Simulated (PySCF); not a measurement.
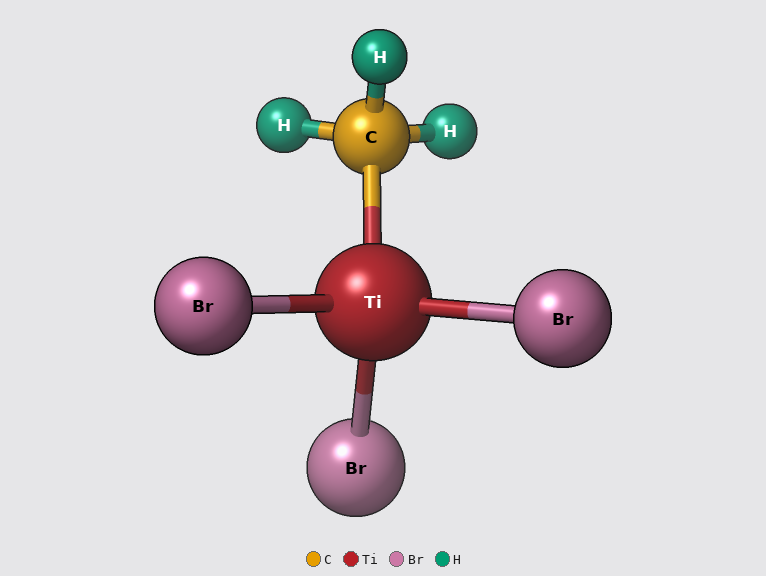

The species is neutral and a spin singlet. The geometry was computed by an optimisation with GFN2-xTB. No frequency run is at hand to confirm it as a minimum. Properties computed with ωB97X-D/def2-SVPD, gas phase (PySCF 2.14.0). Excitations: vertical, linear response.

Computed properties:

The species is CH3Br3Ti (`[CH3][Ti]([Br])([Br])[Br]`).
- dipole moment: 2.04 D
- HOMO energy (Kohn–Sham orbital): −10.34 eV
- LUMO energy (Kohn–Sham orbital): −1.91 eV
- HOMO–LUMO gap: 8.43 eV
- mean static polarisability: 121.4 bohr³
- lowest vertical singlet excitation: 3.38 eV
- its oscillator strength: 0.000

The geometry is semi-empirical. Around Br, Ti such bond lengths and angles can be off by a tenth of an ångström or more and by several degrees, and values that hang on the shape move with them.

Cost: the TDDFT wB97X-D/def2-SVPD run behind this (8 atoms in its input) took 49 s on one thread (processor not recorded).
